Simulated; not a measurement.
# Single-point calculation of C₂H₈N₂Si

C₂H₈N₂Si, set up with RKS B2GP-PLYP/def2-TZVPD.

The geometry was changed on purpose from one at this level: PBE0-D4/def2-TZVP.

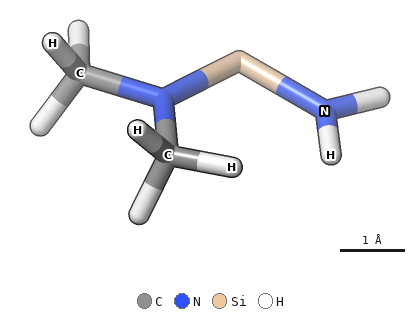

*The structure (stick view, seen at a tilt).*

Bond lengths as drawn: C–H 1.05 Å, C–N 1.38 to 1.39 Å, H–N 0.97 Å and N–Si 1.65 to 1.66 Å.

The input:
```yaml
crystal:
  periodic: [true, true, true]
  atoms:
    - {symbol: C, position_ang: [-0.965724, 0.630654, 0.060580]}
    - {symbol: N, position_ang: [0.039467, -0.298663, 0.252637]}
    - {symbol: C, position_ang: [-0.169368, -1.077608, 1.381946]}
    - {symbol: Si, position_ang: [1.413034, -0.582109, -0.627939]}
    - {symbol: N, position_ang: [1.351274, 0.590211, -1.786357]}
    - {symbol: H, position_ang: [-0.969253, 1.363944, 0.818140]}
    - {symbol: H, position_ang: [-0.869759, 1.116478, -0.861219]}
    - {symbol: H, position_ang: [-1.910694, 0.164373, 0.069744]}
    - {symbol: H, position_ang: [0.609592, -1.772844, 1.486788]}
    - {symbol: H, position_ang: [-0.201235, -0.490110, 2.256480]}
    - {symbol: H, position_ang: [-1.077737, -1.608306, 1.319077]}
    - {symbol: H, position_ang: [0.721166, 1.315898, -1.900346]}
    - {symbol: H, position_ang: [2.048822, 0.614677, -2.455227]}
basis:
  gaussian: {orbitals: def2-TZVPD, final_grid: {core_spheres: 5, valence_spheres: 4, degree: 11}}
hamiltonian: {xc: {name: B2GP-PLYP}}
scf: {lower_state_search: off}
output: {forces: true}
```

Launched with:
```bash
dft run in.yaml --threads 4 --pin off --events-out ev --progress --plain --max-ram 10444MiB
```

What the program printed:
```
Error: YAML parse error: error: line 2 column 3: crystal: missing field `lattice` (a structure is typed as `lattice` and `atoms`, a molecule's as `atoms` in Å alone, or read from a run's directory, `checkpoint`)
 --> <input>:2:3
  |
1 | crystal:
2 |   periodic: [true, true, true]
  |   ^ crystal: missing field `lattice` (a structure is typed as `lattice` and `atoms`, a molecule's as `atoms` in Å alone, or read from a run's directory, `checkpoint`)
3 |   atoms:
4 |     - {symbol: C, position_ang: [-0.965724, 0.630654, 0.060580]}
  |
```

What the run reported:

| quantity | value |
| --- | --- |
| outcome | refused by the program |
| hardware | 4 threads of Arm Neoverse V1, 23 GiB of memory available, shared host |

What went wrong:

A setting was made wrong on purpose: periodic. The program refused the input: “YAML parse error: error: line 2 column 3: crystal: missing field `lattice` (a structure is typed as `lattice` and `atoms`, a molecule's as `atoms` in Å alone, or read from a run's directory, `checkpoint`) --> <input>:2:3 | 1 | crystal: 2 | periodic: [true, true, true] | ^ crystal: missing field `lattice` (a structure …”

The run behind this (13 atoms in its input) lasted 0.05 s of wall time on 4 threads of Arm Neoverse V1. The machine was shared, so the time is rough. The program was a development build.
